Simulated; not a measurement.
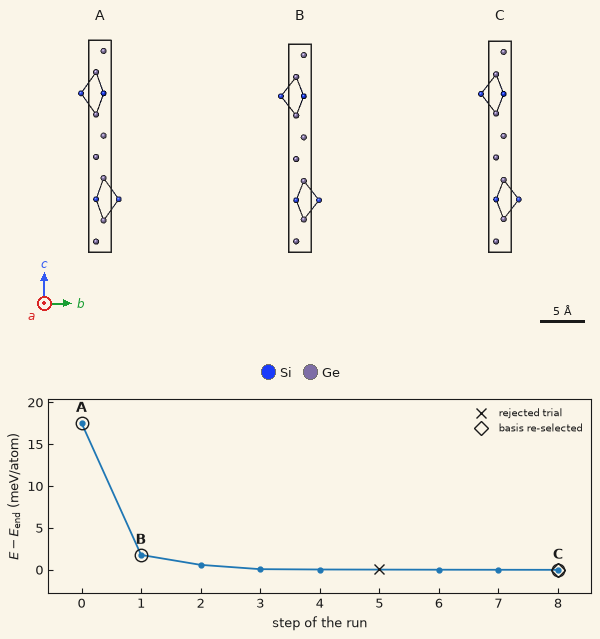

Frames of a relaxation of crystalline SiGe₄ (a generated structure, set up in P6_3/mmc), marked on the history of the run. A ball-and-stick model of the cell of the calculation, seen along the a axis.

The calculation used DFT PBE, scalar-relativistic, plane waves, PAW. Set-up: plane-wave cutoff 420 eV; k-point mesh 12 × 12 × 2; occupations gaussian; smearing width 0.1 eV; no spin polarisation; cell and atoms relaxed; force threshold 0.01 eV/Å; at most 80 steps.

**Describe the path.**

The largest moves relative to the cell, 0.17 Å, are those of Ge atoms. Si stays in place. The volume changes by +0.1 %, with a = b 2.973 → 2.981 Å (+0.3 %), c 24.126 → 24.035 Å (−0.4 %). Near-neighbour distances that change, for instance: Ge–Si 2.961 → 2.819 Å. The space group stays P6_3/mmc (No. 194). After 6 accepted moves (8 points after the start) the energy has fallen by 17.5 meV per atom. The largest force component goes from 0.41 to 0.00055 eV/Å. Pressure: 0.12 GPa at the start and 0.00 GPa at the end. The line search rejected the trial step at point 5 of the run, counted from 0. At 1 point the geometry stayed and the basis and grid were re-selected for the new cell (energy shift of less than 0.05 meV per atom at most each time). The run took 4.3 min on 1 thread of Intel(R) Xeon(R) Processor @ 2.70GHz, on a shared host, peak memory 0.69 GiB. Energy changes below include the shifts from bases selected anew. From step 0 to 1: Ge atoms move most (0.17 Å), volume +0.3 %, energy −15.8 meV per atom. From step 1 to 8: Ge atoms move most (0.03 Å), volume −0.2 %, energy −1.8 meV per atom.
